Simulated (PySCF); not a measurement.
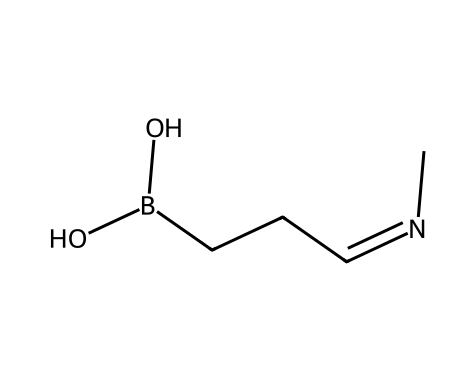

2D structure.

Question: Write the SMILES.

Answer: C/N=C\CCB(O)O

Question: What is the molecular formula?

Answer: C4H10BNO2.

Question: An optimisation with GFN2-xTB gave a structure of which point group?

Answer: C1. Other conformers may differ.

The parts below concern this one geometry. Atoms keep their numbers from picture to picture. The computed structure is the end point of a GFN2-xTB optimisation. No frequency run is at hand to confirm it as a minimum.

## Shape

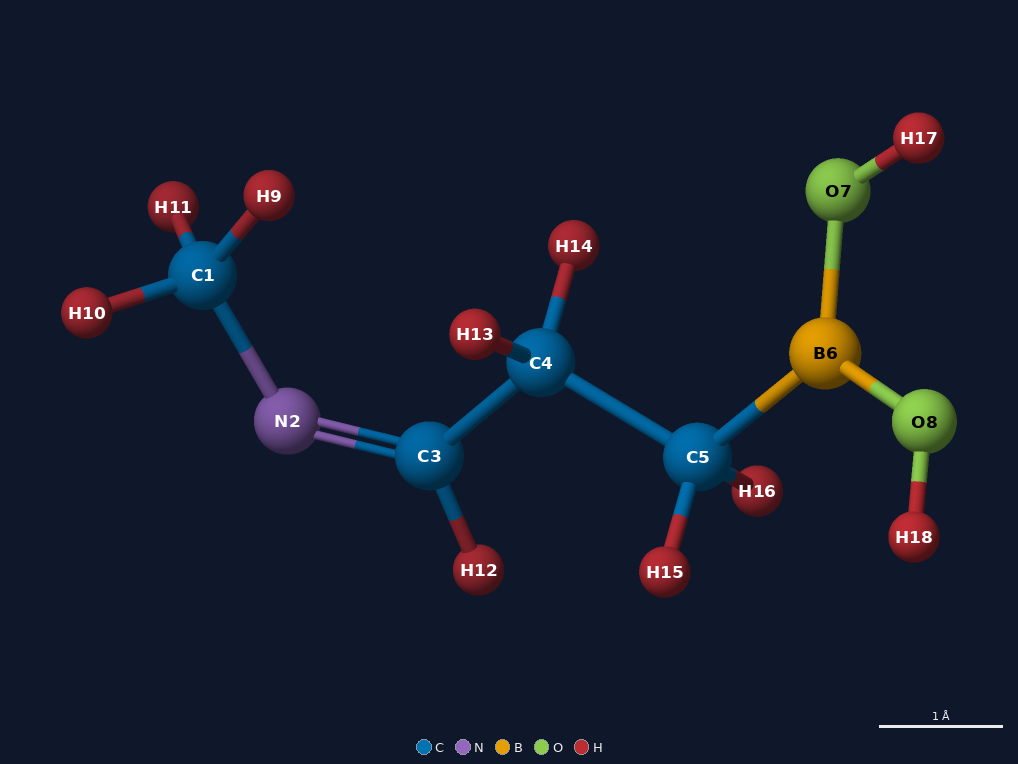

No frequency run is at hand to confirm it as a minimum.

What are the angles N2–C1–H10, N2–C1–H11, C3–C4–H13, C4–C5–B6, C4–C5–H16, C5–C4–H14, C5–B6–O7, B6–C5–H15, B6–C5–H16, B6–O7–H17, B6–O8–H18, O7–B6–O8?

```csv
angle,degrees
N2–C1–H10,107.6
N2–C1–H11,107.5
C3–C4–H13,109.4
C4–C5–B6,113.3
C4–C5–H16,108.3
C5–C4–H14,109.0
C5–B6–O7,119.0
B6–C5–H15,111.2
B6–C5–H16,108.3
B6–O7–H17,114.0
B6–O8–H18,116.9
O7–B6–O8,117.6
```

## Dipole moment

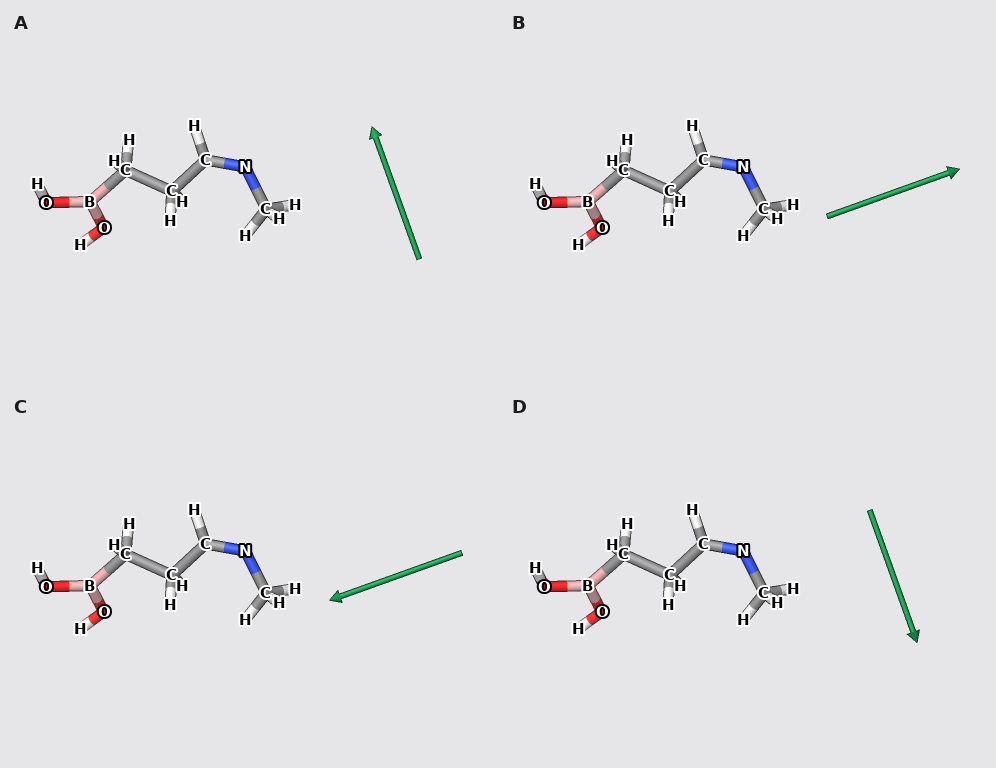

The same molecule four times, each with an arrow. No frequency run is at hand to confirm it as a minimum. Level of theory: PBE0/pcSseg-1, gas phase (PySCF 2.14.0).

Question: Which arrow points along the dipole moment, from the negative to the positive end?

Answer: C. The dipole moment is 2.60 D.

## NMR shielding

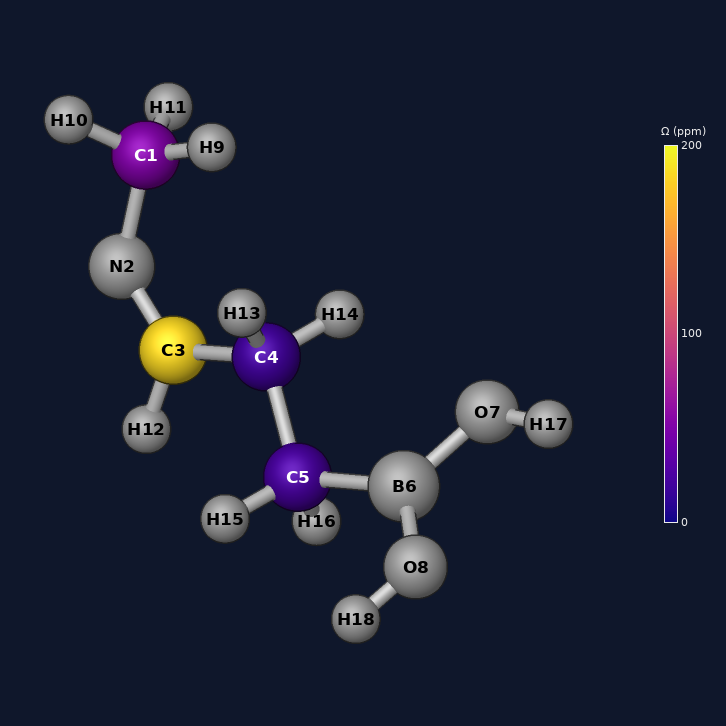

The C atoms are coloured by the span of their shielding tensor. No frequency run is at hand to confirm it as a minimum. Level of theory: GIAO PBE0/pcSseg-1 NMR shielding, non-relativistic, gas phase (PySCF 2.14.0). Principal shieldings σ11 ≤ σ22 ≤ σ33, span Ω = σ33 − σ11, skew κ = 3(σiso − σ22)/Ω.

Question: Which C atom has the most anisotropic shielding?

Answer: C3, with a span of 185 ppm.

Give the shielding tensors of the C atoms.

```
atom    σ11    σ22    σ33   σiso      Ω      κ
  C1  122.3  137.4  174.1  144.6   51.9   0.42
  C3  −88.1   36.2   96.8   15.0  184.9  −0.35
  C4  149.6  164.1  170.3  161.3   20.7  −0.39
  C5  159.3  170.4  183.1  171.0   23.8   0.07
```

Shieldings and span in ppm.

## Polarisability

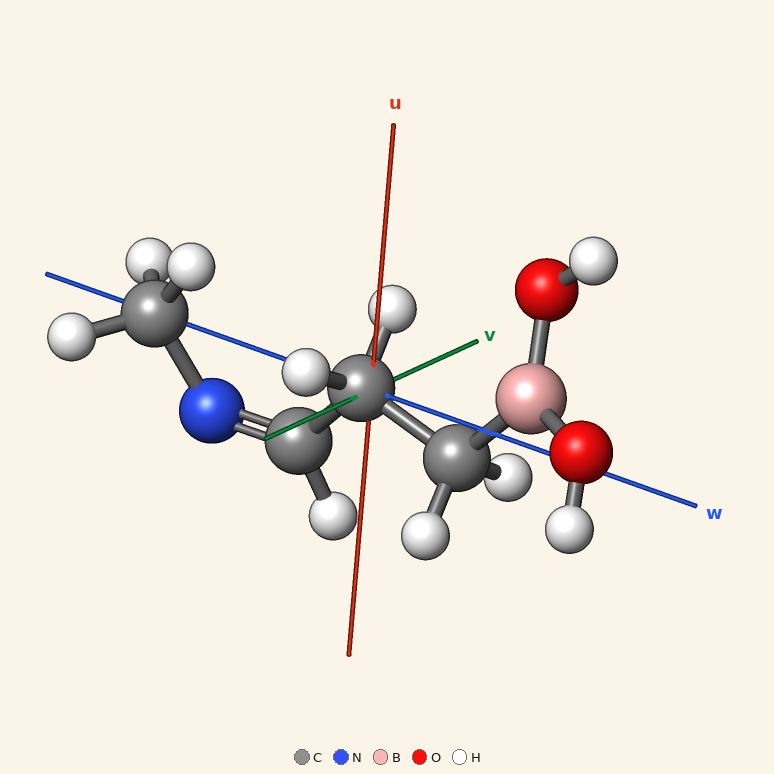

The lines u, v and w are the principal axes of the static dipole polarisability. No frequency run is at hand to confirm it as a minimum. Method: PBE0/def2-SVPD (PySCF 2.14.0).

Question: Along which axis is the molecule most polarisable, and along which least?

Answer: Most along w, least along v.

Question: Give the three principal values.

Answer: u 74.4, v 61.1, w 101.3 bohr³; mean 78.9, anisotropy 35.5 bohr³.

## Bond orders

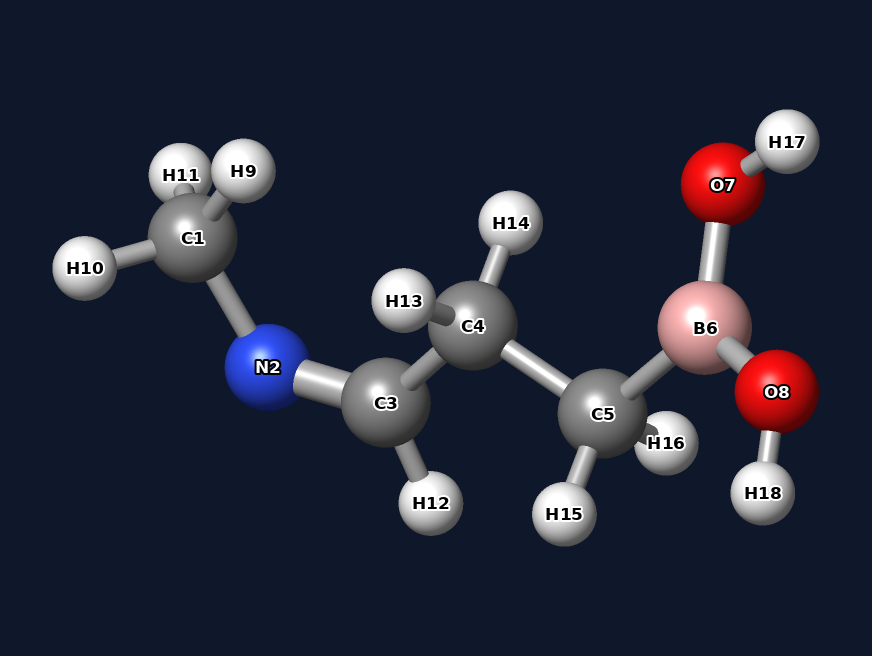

The thickness of each stick grows with its Mayer bond order. No frequency run is at hand to confirm it as a minimum. Level of theory: PBE0/pcSseg-1 (PySCF 2.14.0).

Question: Which bond between heavy atoms has the highest Mayer bond order?

Answer: N2–C3, 2.00, at a length of 1.255 Å.

List the Mayer bond orders of C1–N2, N2–C3, C3–C4, C4–C5, C5–B6, B6–O7, B6–O8 (bonds between heavy atoms, one of each equivalent set).

| bond | Mayer order | length (Å) |
| --- | --- | --- |
| C1–N2 | 0.99 | 1.432 |
| N2–C3 | 2.00 | 1.255 |
| C3–C4 | 0.98 | 1.505 |
| C4–C5 | 1.04 | 1.531 |
| C5–B6 | 0.93 | 1.603 |
| B6–O7 | 1.25 | 1.348 |
| B6–O8 | 1.23 | 1.362 |

The geometry is semi-empirical. Around B such bond lengths and angles can be off by a tenth of an ångström or more and by several degrees, and values that hang on the shape move with them.

Wall times with 18 atoms in the input: PBE0/pcSseg-1 NMR shielding, 49 s; TDDFT PBE0/def2-SVPD, 83 s. They ran on one thread of Arm Neoverse N1. This isn't a like-for-like benchmark. The hosts were shared with other jobs.
